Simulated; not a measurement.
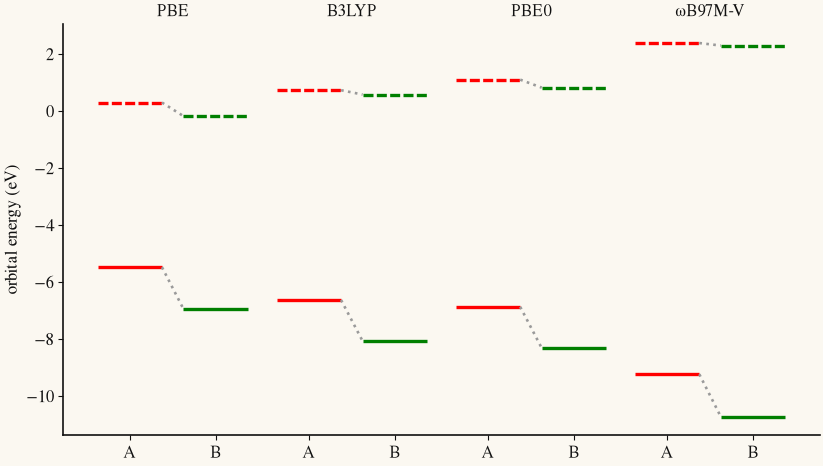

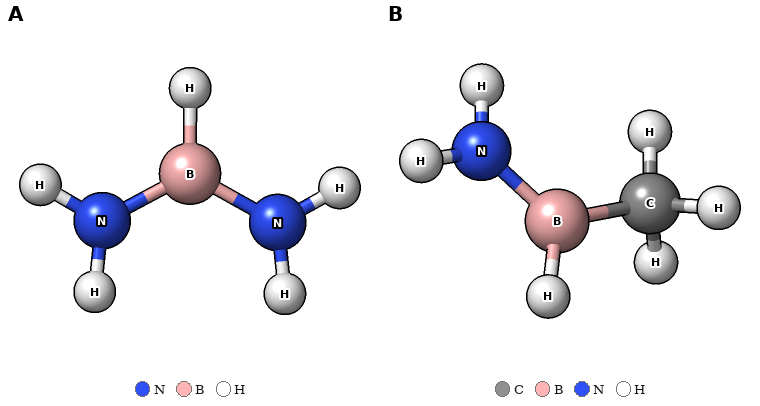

One change: A, BN₂H₅ (SMILES NBN), becomes B, CH₆BN (SMILES CBN). NH₂ on B is replaced by CH₃. HOMO (solid) and LUMO (dashed) computed in def2-TZVPP at PBE0-D4/def2-TZVP geometries, both minima by their frequencies, gas phase. Empty levels above zero depend strongly on the basis.

Question: What does the change do to HOMO and LUMO?

Answer: PBE: the HOMO falls by 1.47 eV, the LUMO falls by 0.48 eV, and the separation goes from 5.78 to 6.77 eV. B3LYP: the HOMO falls by 1.44 eV, the LUMO falls by 0.15 eV, and the separation goes from 7.36 to 8.65 eV. PBE0: the HOMO falls by 1.45 eV, the LUMO falls by 0.28 eV, and the separation goes from 7.97 to 9.14 eV. ωB97M-V: the HOMO falls by 1.49 eV, the LUMO falls by 0.09 eV, and the separation goes from 11.62 to 13.02 eV.

Question: Do the functionals agree on the effect?

Answer: They agree on the direction for both levels; the HOMO shift lies between −1.49 and −1.44 eV and the LUMO shift between −0.48 and −0.09 eV, while the separations themselves differ by up to 6.3 eV between functionals.
